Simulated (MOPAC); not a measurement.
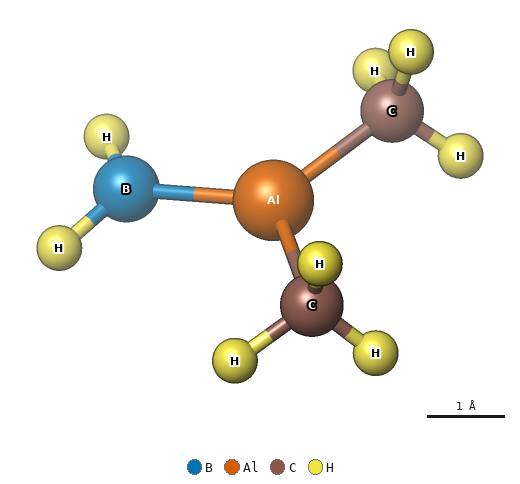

Fig. 1: The input geometry (ball-and-stick view, seen at a tilt). Sticks mark near contacts. Bond lengths as drawn: Al–B 2.12 Å, Al–C 2.00 to 2.19 Å, B–H 1.14 to 1.23 Å and C–H 0.98 to 1.24 Å.

**Run report: C2H8AlB, geometry relaxation (part 1 of 4)**

System: C2H8AlB, SMILES [BH2][Al]([CH3])[CH3].
Method: PM6-DH2, closed shell, dispersion DH2 (MOPAC 23.2.5).

The atoms were displaced at random from an optimised geometry.

## Output
```
MOPAC v23.2.5
PM6-DH2 CALCULATION RESULTS

 *  PM6-DH2    - CORRECT DISPERSION AND HYDROGEN BOND TERMS USING PM6-DH2
 *  BFGS       - USE THE BFGS GEOMETRY OPTIMIZER
 *  THREADS=1  - MULTI-THREADING NOT USED
 *  CYCLES=    - DO A MAXIMUM OF 300 STEPS
 *  GNORM      - EXIT WHEN GRADIENT NORM DROPS BELOW 0.500
 *  AUX        - OUTPUT AUXILIARY INFORMATION
CYCLES=300 GNORM=0.5 BFGS PM6-DH2 AUX(PRECISION=6) THREADS=1
 PM6-DH2 optimise

   ATOM   CHEMICAL          X               Y               Z
  NUMBER   SYMBOL      (ANGSTROMS)     (ANGSTROMS)     (ANGSTROMS)

     1       B         -1.00228400  *   2.10459900  *  -0.26395700  *
     2      Al         -0.11102800  *   0.18829100  *  -0.07561800  *
     3       C          0.24256900  *  -0.81840200  *   1.83264600  *
     4       C          0.62502300  *  -0.88180300  *  -1.60029700  *
     5       H         -1.21813900  *   2.61856300  *  -1.25332500  *
     6       H         -1.41246500  *   2.66627000  *   0.74866200  *
     7       H         -0.27322900  *  -1.79286800  *   1.79348900  *
     8       H          1.20937400  *  -0.78787500  *   2.00180700  *
     9       H         -0.45087100  *  -0.09827900  *   2.57427400  *
    10       H          0.21117400  *  -1.90548200  *  -1.62394200  *
    11       H          1.79547100  *  -0.91233600  *  -1.60598800  *
    12       H          0.28686700  *  -0.45516700  *  -2.51543600  *

          CARTESIAN COORDINATES

    NO.       ATOM           X           Y           Z

     1         B         -1.0023      2.1046     -0.2640
     2        Al         -0.1110      0.1883     -0.0756
     3         C          0.2426     -0.8184      1.8326
     4         C          0.6250     -0.8818     -1.6003
     5         H         -1.2181      2.6186     -1.2533
     6         H         -1.4125      2.6663      0.7487
     7         H         -0.2732     -1.7929      1.7935
     8         H          1.2094     -0.7879      2.0018
     9         H         -0.4509     -0.0983      2.5743
    10         H          0.2112     -1.9055     -1.6239
    11         H          1.7955     -0.9123     -1.6060
    12         H          0.2869     -0.4552     -2.5154

           Empirical Formula: C2 H8 B Al  =    12 atoms

      MOLECULAR POINT GROUP   :   C1

      RHF CALCULATION, NO. OF DOUBLY OCCUPIED LEVELS = 11

          Geometry optimization using BFGS

          *********************************************
          *                                           *
          *                 WARNING                   *
          *                                           *
          *********************************************

          Dispersion parameters missing for Aluminum

          *********************************************
          *                                           *
          *              END OF WARNING               *
          *                                           *
          *********************************************

 CYCLE:     1 TIME:   0.004 TIME LEFT:  2.00D  GRAD.:   130.129 HEAT:  30.90588
 CYCLE:     2 TIME:   0.008 TIME LEFT:  2.00D  GRAD.:   111.126 HEAT:  28.47605
 CYCLE:     3 TIME:   0.004 TIME LEFT:  2.00D  GRAD.:   123.608 HEAT:  27.99747
 CYCLE:     4 TIME:   0.000 TIME LEFT:  2.00D  GRAD.:    62.183 HEAT:  23.05762
 CYCLE:     5 TIME:   0.004 TIME LEFT:  2.00D  GRAD.:    54.346 HEAT:  22.36810
 CYCLE:     6 TIME:   0.004 TIME LEFT:  2.00D  GRAD.:    36.145 HEAT:  21.75784
 CYCLE:     7 TIME:   0.004 TIME LEFT:  2.00D  GRAD.:    22.612 HEAT:  20.77221
 CYCLE:     8 TIME:   0.004 TIME LEFT:  2.00D  GRAD.:    21.942 HEAT:  20.57030
 CYCLE:     9 TIME:   0.004 TIME LEFT:  2.00D  GRAD.:    12.426 HEAT:  20.35060
 CYCLE:    10 TIME:   0.004 TIME LEFT:  2.00D  GRAD.:     9.276 HEAT:  20.21923
 CYCLE:    11 TIME:   0.000 TIME LEFT:  2.00D  GRAD.:     7.037 HEAT:  20.19420
 CYCLE:    12 TIME:   0.004 TIME LEFT:  2.00D  GRAD.:     5.920 HEAT:  20.14862
 CYCLE:    13 TIME:   0.004 TIME LEFT:  2.00D  GRAD.:     3.754 HEAT:  20.11243
 CYCLE:    14 TIME:   0.000 TIME LEFT:  2.00D  GRAD.:     3.275 HEAT:  20.07844
 CYCLE:    15 TIME:   0.004 TIME LEFT:  2.00D  GRAD.:     3.314 HEAT:  20.05138
 CYCLE:    16 TIME:   0.004 TIME LEFT:  2.00D  GRAD.:     2.763 HEAT:  20.03241
 CYCLE:    17 TIME:   0.000 TIME LEFT:  2.00D  GRAD.:     2.482 HEAT:  20.01573
 CYCLE:    18 TIME:   0.004 TIME LEFT:  2.00D  GRAD.:     1.855 HEAT:  20.00239
 CYCLE:    19 TIME:   0.004 TIME LEFT:  2.00D  GRAD.:     1.468 HEAT:  19.99486
 CYCLE:    20 TIME:   0.004 TIME LEFT:  2.00D  GRAD.:     1.149 HEAT:  19.99056
 CYCLE:    21 TIME:   0.004 TIME LEFT:  2.00D  GRAD.:     1.125 HEAT:  19.98723
 CYCLE:    22 TIME:   0.000 TIME LEFT:  2.00D  GRAD.:     0.932 HEAT:  19.98413
 CYCLE:    23 TIME:   0.004 TIME LEFT:  2.00D  GRAD.:     0.670 HEAT:  19.98197
 CYCLE:    24 TIME:   0.004 TIME LEFT:  2.00D  GRAD.:     0.662 HEAT:  19.98069
 CYCLE:    25 TIME:   0.004 TIME LEFT:  2.00D  GRAD.:     1.294 HEAT:  19.97853
 CYCLE:    26 TIME:   0.008 TIME LEFT:  2.00D  GRAD.:    21.073 HEAT:  19.97385
 CYCLE:    27 TIME:   0.000 TIME LEFT:  2.00D  GRAD.:     1.206 HEAT:  19.97276
 CYCLE:    28 TIME:   0.008 TIME LEFT:  2.00D  GRAD.:     1.032 HEAT:  19.96698
 CYCLE:    29 TIME:   0.004 TIME LEFT:  2.00D  GRAD.:     1.455 HEAT:  19.96260
 CYCLE:    30 TIME:   0.004 TIME LEFT:  2.00D  GRAD.:     1.743 HEAT:  19.95538
 CYCLE:    31 TIME:   0.008 TIME LEFT:  2.00D  GRAD.:     3.707 HEAT:  19.94393
 CYCLE:    32 TIME:   0.008 TIME LEFT:  2.00D  GRAD.:     3.696 HEAT:  19.91525
 CYCLE:    33 TIME:   0.008 TIME LEFT:  2.00D  GRAD.:     5.365 HEAT:  19.88931
 CYCLE:    34 TIME:   0.004 TIME LEFT:  2.00D  GRAD.:     5.302 HEAT:  19.85417
 CYCLE:    35 TIME:   0.004 TIME LEFT:  2.00D  GRAD.:     6.744 HEAT:  19.83944
 CYCLE:    36 TIME:   0.004 TIME LEFT:  2.00D  GRAD.:    11.895 HEAT:  19.79054
 CYCLE:    37 TIME:   0.004 TIME LEFT:  2.00D  GRAD.:     7.664 HEAT:  19.66880
 CYCLE:    38 TIME:   0.004 TIME LEFT:  2.00D  GRAD.:    19.940 HEAT:  19.55387
 CYCLE:    39 TIME:   0.008 TIME LEFT:  2.00D  GRAD.:     5.416 HEAT:  19.54023
 CYCLE:    40 TIME:   0.000 TIME LEFT:  2.00D  GRAD.:     3.977 HEAT:  19.52239
 CYCLE:    41 TIME:   0.004 TIME LEFT:  2.00D  GRAD.:     3.333 HEAT:  19.51520
 CYCLE:    42 TIME:   0.004 TIME LEFT:  2.00D  GRAD.:     3.099 HEAT:  19.51456
 CYCLE:    43 TIME:   0.004 TIME LEFT:  2.00D  GRAD.:     3.097 HEAT:  19.51456
 CYCLE:    44 TIME:   0.008 TIME LEFT:  2.00D  GRAD.:     3.551 HEAT:  19.51293
 CYCLE:    45 TIME:   0.004 TIME LEFT:  2.00D  GRAD.:     3.780 HEAT:  19.50622
 CYCLE:    46 TIME:   0.008 TIME LEFT:  2.00D  GRAD.:     5.019 HEAT:  19.49319
 CYCLE:    47 TIME:   0.008 TIME LEFT:  2.00D  GRAD.:     6.960 HEAT:  19.43653
 CYCLE:    48 TIME:   0.008 TIME LEFT:  2.00D  GRAD.:    28.475 HEAT:  19.34775
 CYCLE:    49 TIME:   0.000 TIME LEFT:  2.00D  GRAD.:     8.395 HEAT:  19.34600
 CYCLE:    50 TIME:   0.008 TIME LEFT:  2.00D  GRAD.:    12.866 HEAT:  19.26024
 CYCLE:    51 TIME:   0.004 TIME LEFT:  2.00D  GRAD.:    12.555 HEAT:  19.00772
 CYCLE:    52 TIME:   0.008 TIME LEFT:  2.00D  GRAD.:    11.023 HEAT:  18.77384
 CYCLE:    53 TIME:   0.004 TIME LEFT:  2.00D  GRAD.:     6.563 HEAT:  18.68769
 CYCLE:    54 TIME:   0.004 TIME LEFT:  2.00D  GRAD.:     4.693 HEAT:  18.65761
 CYCLE:    55 TIME:   0.004 TIME LEFT:  2.00D  GRAD.:     4.313 HEAT:  18.65200
 CYCLE:    56 TIME:   0.004 TIME LEFT:  2.00D  GRAD.:     4.191 HEAT:  18.65182
 CYCLE:    57 TIME:   0.004 TIME LEFT:  2.00D  GRAD.:     4.263 HEAT:  18.65155
 CYCLE:    58 TIME:   0.008 TIME LEFT:  2.00D  GRAD.:     4.635 HEAT:  18.64675
 CYCLE:    59 TIME:   0.004 TIME LEFT:  2.00D  GRAD.:     6.159 HEAT:  18.62371
 CYCLE:    60 TIME:   0.008 TIME LEFT:  2.00D  GRAD.:    21.947 HEAT:  18.50890

                    NO POINT LOWER IN ENERGY THAN THE STARTING POINT
                    COULD BE FOUND IN THE LINE MINIMIZATION
 CYCLE:    61 TIME:   0.016 TIME LEFT:  2.00D  GRAD.:     8.216 HEAT:  18.50890
 CYCLE:    62 TIME:   0.008 TIME LEFT:  2.00D  GRAD.:     6.989 HEAT:  18.46147
 CYCLE:    63 TIME:   0.000 TIME LEFT:  2.00D  GRAD.:     7.810 HEAT:  18.42922
 CYCLE:    64 TIME:   0.004 TIME LEFT:  2.00D  GRAD.:    10.449 HEAT:  18.38666
 CYCLE:    65 TIME:   0.004 TIME LEFT:  2.00D  GRAD.:     9.242 HEAT:  18.33863
 CYCLE:    66 TIME:   0.004 TIME LEFT:  2.00D  GRAD.:    11.272 HEAT:  18.23380
 CYCLE:    67 TIME:   0.000 TIME LEFT:  2.00D  GRAD.:    11.350 HEAT:  18.16116
 CYCLE:    68 TIME:   0.004 TIME LEFT:  2.00D  GRAD.:    14.384 HEAT:  17.98597
 CYCLE:    69 TIME:   0.004 TIME LEFT:  2.00D  GRAD.:    17.313 HEAT:  17.77138
 CYCLE:    70 TIME:   0.008 TIME LEFT:  2.00D  GRAD.:    19.429 HEAT:  17.51787
 CYCLE:    71 TIME:   0.004 TIME LEFT:  2.00D  GRAD.:    17.690 HEAT:  17.33598
 CYCLE:    72 TIME:   0.000 TIME LEFT:  2.00D  GRAD.:    14.817 HEAT:  17.11728
 CYCLE:    73 TIME:   0.004 TIME LEFT:  2.00D  GRAD.:    10.352 HEAT:  17.01061
 CYCLE:    74 TIME:   0.004 TIME LEFT:  2.00D  GRAD.:    16.597 HEAT:  16.85107
 CYCLE:    75 TIME:   0.008 TIME LEFT:  2.00D  GRAD.:    11.904 HEAT:  16.56885
 CYCLE:    76 TIME:   0.000 TIME LEFT:  2.00D  GRAD.:     9.521 HEAT:  16.51162
 CYCLE:    77 TIME:   0.008 TIME LEFT:  2.00D  GRAD.:    10.193 HEAT:  16.42385
 CYCLE:    78 TIME:   0.004 TIME LEFT:  2.00D  GRAD.:    12.555 HEAT:  16.29027
 CYCLE:    79 TIME:   0.004 TIME LEFT:  2.00D  GRAD.:    16.429 HEAT:  16.12469
 CYCLE:    80 TIME:   0.004 TIME LEFT:  2.00D  GRAD.:    12.474 HEAT:  16.02598
 CYCLE:    81 TIME:   0.004 TIME LEFT:  2.00D  GRAD.:     9.021 HEAT:  15.92539
 CYCLE:    82 TIME:   0.004 TIME LEFT:  2.00D  GRAD.:    10.055 HEAT:  15.84227
 CYCLE:    83 TIME:   0.004 TIME LEFT:  2.00D  GRAD.:    12.112 HEAT:  15.67886
 CYCLE:    84 TIME:   0.004 TIME LEFT:  2.00D  GRAD.:    11.299 HEAT:  15.54859
 CYCLE:    85 TIME:   0.004 TIME LEFT:  2.00D  GRAD.:     9.863 HEAT:  15.45570
 CYCLE:    86 TIME:   0.000 TIME LEFT:  2.00D  GRAD.:     9.667 HEAT:  15.35024
 CYCLE:    87 TIME:   0.004 TIME LEFT:  2.00D  GRAD.:     9.640 HEAT:  15.26009
 CYCLE:    88 TIME:   0.004 TIME LEFT:  2.00D  GRAD.:     9.415 HEAT:  15.16592
 CYCLE:    89 TIME:   0.004 TIME LEFT:  2.00D  GRAD.:     6.764 HEAT:  15.12320
 CYCLE:    90 TIME:   0.000 TIME LEFT:  2.00D  GRAD.:     6.202 HEAT:  15.07819
 CYCLE:    91 TIME:   0.004 TIME LEFT:  2.00D  GRAD.:     4.201 HEAT:  15.04019
 CYCLE:    92 TIME:   0.004 TIME LEFT:  2.00D  GRAD.:     2.709 HEAT:  15.02337
 CYCLE:    93 TIME:   0.008 TIME LEFT:  2.00D  GRAD.:     2.799 HEAT:  15.01313
 CYCLE:    94 TIME:   0.004 TIME LEFT:  2.00D  GRAD.:     3.144 HEAT:  14.99889
 CYCLE:    95 TIME:   0.004 TIME LEFT:  2.00D  GRAD.:     4.042 HEAT:  14.98351
 CYCLE:    96 TIME:   0.004 TIME LEFT:  2.00D  GRAD.:     4.858 HEAT:  14.95632
 CYCLE:    97 TIME:   0.004 TIME LEFT:  2.00D  GRAD.:     5.093 HEAT:  14.92529
 CYCLE:    98 TIME:   0.008 TIME LEFT:  2.00D  GRAD.:     3.637 HEAT:  14.90726
 CYCLE:    99 TIME:   0.004 TIME LEFT:  2.00D  GRAD.:     4.303 HEAT:  14.88578
 CYCLE:   100 TIME:   0.000 TIME LEFT:  2.00D  GRAD.:     3.625 HEAT:  14.86619
 CYCLE:   101 TIME:   0.004 TIME LEFT:  2.00D  GRAD.:     2.691 HEAT:  14.84906
 CYCLE:   102 TIME:   0.004 TIME LEFT:  2.00D  GRAD.:     2.841 HEAT:  14.84008
 CYCLE:   103 TIME:   0.004 TIME LEFT:  2.00D  GRAD.:     1.653 HEAT:  14.83208
 CYCLE:   104 TIME:   0.004 TIME LEFT:  2.00D  GRAD.:     1.208 HEAT:  14.82985
 CYCLE:   105 TIME:   0.004 TIME LEFT:  2.00D  GRAD.:     1.231 HEAT:  14.82796
 CYCLE:   106 TIME:   0.004 TIME LEFT:  2.00D  GRAD.:     0.916 HEAT:  14.82567
 CYCLE:   107 TIME:   0.004 TIME LEFT:  2.00D  GRAD.:     0.718 HEAT:  14.82468
 CYCLE:   108 TIME:   0.004 TIME LEFT:  2.00D  GRAD.:     0.742 HEAT:  14.82409
 CYCLE:   109 TIME:   0.004 TIME LEFT:  2.00D  GRAD.:     0.756 HEAT:  14.82278
 CYCLE:   110 TIME:   0.008 TIME LEFT:  2.00D  GRAD.:     0.697 HEAT:  14.82193
 CYCLE:   111 TIME:   0.004 TIME LEFT:  2.00D  GRAD.:     0.974 HEAT:  14.82089
 CYCLE:   112 TIME:   0.004 TIME LEFT:  2.00D  GRAD.:     1.087 HEAT:  14.81917
 CYCLE:   113 TIME:   0.008 TIME LEFT:  2.00D  GRAD.:     0.949 HEAT:  14.81760
 CYCLE:   114 TIME:   0.004 TIME LEFT:  2.00D  GRAD.:     0.641 HEAT:  14.81631
 CYCLE:   115 TIME:   0.004 TIME LEFT:  2.00D  GRAD.:     0.568 HEAT:  14.81584
 CYCLE:   116 TIME:   0.004 TIME LEFT:  2.00D  GRAD.:     0.531 HEAT:  14.81553
 TEST ON GRADIENT SATISFIED
PETERS TEST SATISFIED

 -------------------------------------------------------------------------------
 CYCLES=300 GNORM=0.5 BFGS PM6-DH2 AUX(PRECISION=6) THREADS=1
 PM6-DH2 optimise

     PETERS TEST WAS SATISFIED IN BFGS OPTIMIZATION
     SCF FIELD WAS ACHIEVED

                              PM6-DH2 CALCULATION

          FINAL HEAT OF FORMATION =         14.81520 KCAL/MOL =      61.98680 KJ/MOL

          COSMO AREA              =        131.00 SQUARE ANGSTROMS
          COSMO VOLUME            =        119.82 CUBIC ANGSTROMS

          GRADIENT NORM           =          0.40509          =       0.11694 PER ATOM
          IONIZATION POTENTIAL    =          9.653471 EV
          HOMO LUMO ENERGIES (EV) =         -9.653 -0.570
          NO. OF FILLED LEVELS    =         11
          MOLECULAR WEIGHT        =         69.8767         POINT GROUP:  C2

          MOLECULAR DIMENSIONS (Angstroms)

            Atom       Atom       Distance
            H    12    H     9     5.06928
            H     7    H     6     4.63284
            H     8    H     5     3.44371

          SCF CALCULATIONS        =        227

          WALL-CLOCK TIME         =      0.516 SECONDS
          COMPUTATION TIME        =      0.515 SECONDS

   ATOM   CHEMICAL          X               Y               Z
  NUMBER   SYMBOL      (ANGSTROMS)     (ANGSTROMS)     (ANGSTROMS)

     1       B         -0.74044182  *   1.94862252  *  -0.37240309  *
     2      Al          0.01720584  *   0.16172450  *  -0.11816334  *
     3       C          0.05976764  *  -0.65485235  *   1.65740061  *
     4       C          0.74314359  *  -0.83427162  *  -1.63554607  *
     5       H         -1.89261356  *   2.09638876  *  -0.62064161  *
     6       H         -0.06474865  *   2.92190555  *  -0.28403716  *
     7       H         -0.40279461  *  -1.64171552  *   1.61084509  *
     8       H          1.09852354  *  -0.77149099  *   1.97066800  *
     9       H         -0.47030594  *  -0.03822664  *   2.38121008  *
    10       H          0.13572315  *  -1.72599963  *  -1.79948160  *
    11       H          1.76438330  *  -1.14320015  *  -1.40628115  *
    12       H          0.74118794  *  -0.22459498  *  -2.53764557  *

                             CARTESIAN COORDINATES

   1    B       -0.740441816     1.948622524    -0.372403090
   2   Al        0.017205842     0.161724497    -0.118163341
   3    C        0.059767642    -0.654852348     1.657400612
   4    C        0.743143593    -0.834271625    -1.635546065
   5    H       -1.892613564     2.096388765    -0.620641608
   6    H       -0.064748653     2.921905552    -0.284037155
   7    H       -0.402794611    -1.641715520     1.610845090
   8    H        1.098523538    -0.771490987     1.970668002
   9    H       -0.470305940    -0.038226640     2.381210080
  10    H        0.135723148    -1.725999628    -1.799481601
  11    H        1.764383302    -1.143200151    -1.406281154
  12    H        0.741187938    -0.224594984    -2.537645566

           Empirical Formula: C2 H8 B Al  =    12 atoms

      MOLECULAR POINT GROUP   :   C2

                  EIGENVALUES
 -23.93971 -23.75005 -17.44561 -13.64312 -13.43466 -13.32225 -13.16609 -13.11538
 -11.86437 -10.52158  -9.65347  -0.56961   1.68675   2.87636   4.48528   5.49430
   5.67540   5.93674   6.54582   6.59609   6.64796   6.70358   7.61067   7.64630
 102.70637 102.97126 103.16327 104.99951 105.22675

              NET ATOMIC CHARGES AND DIPOLE CONTRIBUTIONS

  ATOM NO.   TYPE          CHARGE      No. of ELECS.   s-Pop       p-Pop       d-Pop
    1          B          -0.214229        3.2142     1.23757     1.97666
    2         Al           0.603957        2.3960     0.99597     1.34928     0.05079
    3          C          -0.726516        4.7265     1.10624     3.62027
    4          C          -0.726423        4.7264     1.10633     3.62009
    5          H           0.045388        0.9546     0.95461
    6          H           0.045629        0.9544     0.95437
    7          H           0.164067        0.8359     0.83593
    8          H           0.163942        0.8361     0.83606
    9          H           0.158098        0.8419     0.84190
   10          H           0.163936        0.8361     0.83606
   11          H           0.164097        0.8359     0.83590
   12          H           0.158052        0.8419     0.84195
 DIPOLE           X         Y         Z       TOTAL
 POINT-CHG.    -0.166     0.397    -0.057     0.434
 HYBRID         0.082    -0.196     0.028     0.215
 SUM           -0.083     0.200    -0.028     0.219

          ATOMIC ORBITAL ELECTRON POPULATIONS

     Atom    s        px        py        pz      x^2-y^2     xz        z^2       yz        xy
    1  B   1.23757   0.92541   0.99396   0.05729
    2 Al   0.99597   0.19373   0.55942   0.59613   0.00687   0.00810   0.01493   0.01379   0.00711
    3  C   1.10624   1.16718   1.19181   1.26128
    4  C   1.10633   1.18432   1.20212   1.23365
    5  H   0.95461
    6  H   0.95437
    7  H   0.83593
    8  H   0.83606
    9  H   0.84190
   10  H   0.83606
   11  H   0.83590
   12  H   0.84195

 *                    *
 * JOB ENDED NORMALLY *
 *                    *

 TOTAL JOB TIME:             0.52 SECONDS

 == MOPAC DONE ==
```

## Trajectory as extended XYZ (Å, eV, eV/Å), 66 of the 116 frames kept, from step=0 to step=115
```
12
Properties=species:S:1:pos:R:3:forces:R:3 step=0 energy=1.34021
B    -0.9593    2.0283   -0.2416   -0.0427  -0.4939   0.3265
Al   -0.0571    0.1627    0.0344   -0.0849   0.9686  -2.6378
C     0.1876   -0.7084    1.7226   -0.0147  -1.5888   1.2101
C     0.6466   -0.8512   -1.5857    0.4458   2.8486   1.1860
H    -1.2207    2.6295   -1.2706    0.4798  -0.8335   0.5628
H    -1.3659    2.6342    0.7257    0.3418  -0.4286  -0.3641
H    -0.2385   -1.7658    1.7724    0.4371   1.0012  -0.5010
H     1.2472   -0.8175    2.0437   -0.4699   0.2412  -0.4423
H    -0.3626   -0.1787    2.4783   -0.1099   0.3762   0.4659
H     0.3212   -1.7955   -1.5139   -0.6678  -2.2727   0.1542
H     1.7477   -0.8023   -1.4960   -0.3994  -0.0051  -0.1749
H     0.3087   -0.4241   -2.5291    0.0847   0.1870   0.2149
12
Properties=species:S:1:pos:R:3:forces:R:3 step=2 energy=1.21409
B    -0.9568    1.9919   -0.2353   -0.0737   0.3355  -0.6876
Al   -0.0566    0.1960   -0.0949   -0.6762   0.2788   3.5411
C     0.1752   -0.7339    1.7626    0.5518   1.7428  -2.3825
C     0.6475   -0.7727   -1.5535    0.3150  -0.9165  -1.5370
H    -1.1908    2.6081   -1.2643    0.3279  -0.7973   0.5698
H    -1.3206    2.5993    0.7112    0.0347  -0.1166   0.3134
H    -0.2044   -1.7129    1.6989   -0.1198  -0.7194  -0.1382
H     1.2460   -0.7003    2.0101   -0.3594  -0.1635  -0.2264
H    -0.3489   -0.1786    2.4906   -0.4340   0.4213   0.4705
H     0.3445   -1.8223   -1.4774    0.0403  -0.0937   0.0095
H     1.7271   -0.7219   -1.5285    0.4396  -0.0507  -0.0037
H     0.3146   -0.3977   -2.5273   -0.0462   0.0791   0.0713
12
Properties=species:S:1:pos:R:3:forces:R:3 step=4 energy=0.96997
B    -0.9618    2.0027   -0.2420    0.2419  -0.4877   0.4781
Al   -0.0673    0.1892   -0.0087   -0.2049   0.8559  -0.9120
C     0.1795   -0.6787    1.7063   -0.3207  -1.1313   0.2985
C     0.6405   -0.7735   -1.5676    0.3851  -0.4426   0.5114
H    -1.1653    2.5816   -1.2555    0.1243  -0.2843  -0.1817
H    -1.3203    2.5948    0.7258    0.0260  -0.0779   0.0463
H    -0.2064   -1.7392    1.6533    0.2516   0.8213  -0.0588
H     1.2344   -0.7563    1.9665    0.0442   0.1298  -0.0828
H    -0.3582   -0.1697    2.4952   -0.0498   0.1495   0.1101
H     0.3503   -1.8168   -1.4821   -0.2467  -0.2141  -0.0050
H     1.7373   -0.8138   -1.5202   -0.1323   0.3251  -0.0277
H     0.3111   -0.4013   -2.5163   -0.1188   0.3563  -0.1763
```
